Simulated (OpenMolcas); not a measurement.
# SiHCl (SMILES [SiH]Cl) at 6 levels

Aim: a comparison of 6 runs (HF/3-21G, M06-2X/cc-pVTZ, M06-L/cc-pVTZ, PBE/cc-pVTZ, TPSS/cc-pVTZ, CCSD(T)/cc-pVTZ) of SiHCl. 

The results are computed with OpenMolcas 26.06.

1 further run of the same task is left out (set aside as unsound or not needed).

### 1 Starting point

SiHCl: 3 atoms, total charge 0, spin state singlet. SMILES: `[SiH]Cl`. The Si1–Cl2 distance was set to 2.700 Å, away from the relaxed value.

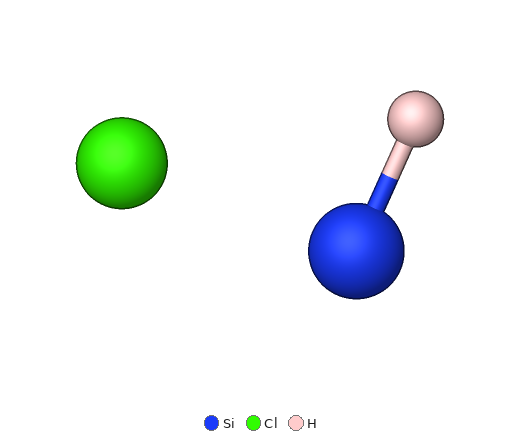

The structure, seen from a chosen angle (silicon blue, chlorine green, hydrogen pink).

### 2 The energy at HF/3-21G (run 1)

Contents of calc.inp:

```
* ClHSi Hartree-Fock

&gateway
  baslib = $CurrDir
  coord
  3
  angstrom
  Si      -1.095375       0.636410      -0.524930
  Cl       1.275420       0.352820       0.736230
  H       -1.274205      -0.858350      -0.793340
  basis = 3-21G
  group = NoSym

&seward

&scf
  thresholds = 1e-10 1e-07 1e-07 1e-05
  prorbitals = 1 2
```

The basis set 3-21G is read from a file made from the Basis Set Exchange's data (not shown).

The run is started by

```bash
$ export MOLCAS_MEM=1860
$ pymolcas calc.inp > calc.log
```

The program printed:

```text
--- Start Module: gateway ---
[...]
--- Stop Module: gateway /rc=_RC_ALL_IS_WELL_ ---
--- Start Module: seward ---
[...]
      Basis functions           28
--- Stop Module: seward /rc=_RC_ALL_IS_WELL_ ---
--- Start Module: scf ---
[...]
       Convergence after  12 Iterations
[...]
::    Total SCF energy                               -745.2469340737
[...]
      Total spin, S                                     0.0000000000
[...]
      Total electronic charge=   32.000000
      Total            charge=   -0.000000
[...]
      Dipole Moment (debye):
      Origin of the operator (angstrom)=    0.1981    0.4578    0.1604
                   X= -5.4098E+00               Y=  1.2662E-02               Z= -2.9503E+00           Total=  6.1620E+00
      Quadrupole Moment (debye*angstrom):
[...]
--- Stop Module: scf /rc=_RC_ALL_IS_WELL_ ---
[...]
```

It took 2.2 s on 1 thread of AMD EPYC 7R43 (Zen 3), shared host; peak memory 0.37 GiB.

### 3 The energy at M06-2X/cc-pVTZ (run 2)

Contents of struct.xyz:

```xyz
3

Si    -1.095375     0.636410    -0.524930
Cl     1.275420     0.352820     0.736230
H     -1.274205    -0.858350    -0.793340
```

Contents of job.input:

```
&GATEWAY
  BasLib = $CurrDir
  Coord = struct.xyz
  Basis = cc-pVTZ
  Group = NoSym

&SEWARD
  GridInput
  Grid=UltraFine
  End of Grid

&SCF
  KSDFT = M062X
  Thresholds = 1e-10 1e-07 1e-07 1e-05
  PrOrbitals = 1 2
```

The basis set cc-pVTZ is read from a file made from the Basis Set Exchange's data (not shown).

The run is started by

```bash
$ export MOLCAS_MEM=1860
$ pymolcas job.input > job.log
```

The program printed:

```text
--- Start Module: gateway ---
[...]
--- Stop Module: gateway /rc=_RC_ALL_IS_WELL_ ---
--- Start Module: seward ---
[...]
      Basis functions           82
--- Stop Module: seward /rc=_RC_ALL_IS_WELL_ ---
[...]
--- Start Module: scf ---
[...]
       Convergence after  13 Iterations
[...]
::    Total KS-DFT energy                            -750.2284618413
[...]
      Total spin, S                                     0.0000000000
[...]
      Total electronic charge=   32.000000
      Total            charge=   -0.000000
[...]
      Dipole Moment (debye):
      Origin of the operator (angstrom)=    0.1981    0.4578    0.1604
                   X= -4.3839E+00               Y=  2.1735E-01               Z= -2.3672E+00           Total=  4.9869E+00
      Quadrupole Moment (debye*angstrom):
[...]
--- Stop Module: scf /rc=_RC_ALL_IS_WELL_ ---
[...]
```

It took 17 s on 1 thread of AMD EPYC 7R43 (Zen 3), shared host; peak memory 0.46 GiB.

Run 3 isn't shown in full; the table further down has it.

### 4 A single-point energy at PBE/cc-pVTZ (run 4)

Contents of job.inp:

```
* ClHSi Kohn-Sham DFT
>>> EXPORT MOLCAS_PRINT=2
&GATEWAY
BasLib=$CurrDir
Coord
3
bohr
Si    -2.06995875     1.20264060    -0.99197393
Cl     2.41019449     0.66673317     1.39127306
H     -2.40789848    -1.62204642    -1.49919532
Basis=cc-pVTZ
Group=NoSym
&SEWARD
GridInput
Grid=UltraFine
End of Grid
&SCF
KSDFT=PBE
Thresholds=1e-10 1e-07 1e-07 1e-05
PrOrbitals=0
```

The basis set cc-pVTZ is read from a file made from the Basis Set Exchange's data (not shown).

The run is started by

```bash
$ export MOLCAS_MEM=1860
$ pymolcas job.inp > job.log
```

The program printed:

```text
--- Start Module: gateway ---
[...]
--- Stop Module: gateway /rc=_RC_ALL_IS_WELL_ ---
--- Start Module: seward ---
[...]
      Basis functions           82
--- Stop Module: seward /rc=_RC_ALL_IS_WELL_ ---
[...]
--- Start Module: scf ---
[...]
       Convergence after  16 Iterations
[...]
::    Total KS-DFT energy                            -749.9296685527
[...]
      Total spin, S                                     0.0000000000
[...]
      Total electronic charge=   32.000000
      Total            charge=   -0.000000
[...]
      Dipole Moment (debye):
      Origin of the operator (angstrom)=    0.1981    0.4578    0.1604
                   X= -3.5053E+00               Y=  1.1977E-01               Z= -1.8989E+00           Total=  3.9883E+00
      Quadrupole Moment (debye*angstrom):
[...]
--- Stop Module: scf /rc=_RC_ALL_IS_WELL_ ---
[...]
```

Run time: 15 s. Hardware: 1 thread of AMD EPYC 7R43 (Zen 3), shared host; peak memory 0.46 GiB.

Run 5 isn't shown in full; the table further down has it.

### 5 A single-point energy at CCSD(T)/cc-pVTZ (run 6)

Contents of run.inp:

```
* ClHSi CCSD(T)
>>> EXPORT MOLCAS_PRINT=2

&gateway
 baslib = $CurrDir
 coord
 3
 bohr
 Si    -2.06995875     1.20264060    -0.99197393
 Cl     2.41019449     0.66673317     1.39127306
 H     -2.40789848    -1.62204642    -1.49919532
 basis = cc-pVTZ
 group = NoSym

&seward

&scf
 thresholds = 1e-10 1e-07 1e-07 1e-05
 prorbitals = 1 1

&rasscf
 fileorb = $Project.ScfOrb
 spin = 1
 nactel = 0 0 0
 inactive = 16
 ras2 = 0
 outorbitals = Canonical
 orblisting = Nothing

&motra
 jobiph
 frozen = 10

&ccsdt
 cct
 triples = 2
 iterations = 80
 accuracy = 1e-08
 extrapolation = 5 4
```

The basis set cc-pVTZ is read from a file made from the Basis Set Exchange's data (not shown).

The run is started by

```bash
$ export MOLCAS_MEM=1860
$ pymolcas run.inp > run.log
```

The program printed:

```text
--- Start Module: gateway ---
[...]
--- Stop Module: gateway /rc=_RC_ALL_IS_WELL_ ---
[...]
      Basis functions           82
[...]
       Convergence after  14 Iterations
[...]
::    Total SCF energy                               -748.9909804686
[...]
      Total spin, S                                     0.0000000000
[...]
      Number of active orbitals                  0
[...]
      Spin quantum number                      0.0
[...]
      Active orbitals                            0
[...]
      Number of CSFs                             1
[...]
      Number of root(s) required                 1
[...]
      Convergence after  4 iterations
[...]
      Natural orbitals and occupation numbers for root  1
      ************************************************************************************************************************
      *                                                    Final results                                                     *
      ************************************************************************************************************************
[...]
::    RASSCF root number  1 Total energy:   -748.99098047
[...]
      Total electronic charge=   32.000000
      Total            charge=   -0.000000
[...]
      Dipole Moment (debye):
      Origin of the operator (angstrom)=    0.1981    0.4578    0.1604
                   X= -4.9248E+00               Y=  1.3266E-01               Z= -2.6720E+00           Total=  5.6045E+00
      Quadrupole Moment (debye*angstrom):
[...]
--- Start Module: motra ---
[...]
      *** WARNING: Default frozen orbitals is overwritten by user input.
      *** Default values:   7
[...]
--- Stop Module: motra /rc=_RC_ALL_IS_WELL_ ---
--- Start Module: ccsdt ---
[...]
      Convergence after                    17  Iterations
      Total energy (diff) :    -749.31225297      -0.00000001
[...]
 METHOD                       : CCSD+T(CCSD)+<T3(1)WT1> = CCSD(T)
[...]
       CCSD     =      -749.3122529712788
[...]
--- Stop Module: ccsdt /rc=_RC_ALL_IS_WELL_ ---
[...]
```

It took 18 s on 1 thread of AMD EPYC 7R43 (Zen 3), shared host; peak memory 0.45 GiB.

### 6 All runs side by side

```csv
run,level,integration grid,frozen core orbitals,energy (Eh),dipole moment (D) of the reference,HOMO energy (eV),LUMO energy (eV),wall time
1,HF/3-21G,–,–,-745.246934,6.16,-10.39,-1.20,2.2 s
2,M06-2X/cc-pVTZ,UltraFine,–,-750.228462,4.99,-8.88,-3.17,17 s
3,M06-L/cc-pVTZ,UltraFine,–,-750.252041,4.58,-6.69,-4.58,19 s
4,PBE/cc-pVTZ,UltraFine,–,-749.929669,3.99,-6.54,-4.80,15 s
5,TPSS/cc-pVTZ,UltraFine,–,-750.311181,4.12,-6.65,-4.74,18 s
6,CCSD(T)/cc-pVTZ,–,10,-749.326427,5.60,-10.43,-0.92,18 s
```

### 7 Summary of results

```
                                           quantity          value
                                run 6: total energy  -749.32643 Eh
          run 6: dipole moment (mean-field density)         5.60 D
         run 6: HOMO energy (Hartree–Fock orbitals)      -10.43 eV
         run 6: LUMO energy (Hartree–Fock orbitals)       -0.92 eV
       run 6: HOMO–LUMO gap (Hartree–Fock orbitals)        9.51 eV
run 6: correlation energy (10 core orbitals frozen)     -335.4 mEh
                              run 6: (T) correction     -14.17 mEh
```

What this shows: Over runs 1, 2, 3, 4, 5 the dipole moment (its size) runs from 3.99 D (PBE/cc-pVTZ) to 6.16 D (HF/3-21G). The two ends differ in method and basis. Over runs 1, 2, 3, 4, 5 the HOMO–LUMO gap runs from 1.74 eV (PBE/cc-pVTZ) to 9.19 eV (HF/3-21G). Totals of different functionals can't be ranked against each other. All runs together took 89 s, the longest 19 s.
